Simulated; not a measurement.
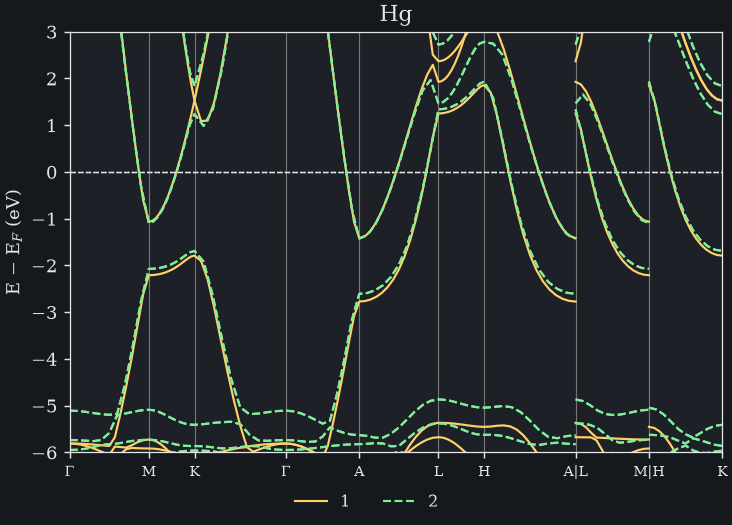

Band structures of Hg, space group P6/mmm (No. 191), 1 atom in the cell, by two methods on the same cell. Each is counted from its own Fermi level.

**Which curve is which? The methods: PBE, PBE+SOC.**

1 is PBE; 2 is PBE+SOC. PBE gives a metal and PBE+SOC gives a metal. Spin-orbit coupling splits levels that are degenerate without it.

Settings. PBE: DFT PBE, scalar-relativistic, plane waves, PAW, no spin polarisation, 18×18×18 k mesh, 420 eV cutoff. PBE+SOC: DFT PBE, spin-orbit coupling, plane waves, PAW, 18×18×18 k mesh, 420 eV cutoff, Gaussian smearing of 0.1 eV.

The structure is an invented one, so it need not be a known or stable phase.

Wall times: PBE single point, 20 s; PBE single point with spin-orbit coupling, 61 s. They ran on one thread of Intel Xeon at 2.7 GHz. This isn't a like-for-like benchmark. The hosts were shared, so the times are rough. The program was a development build.
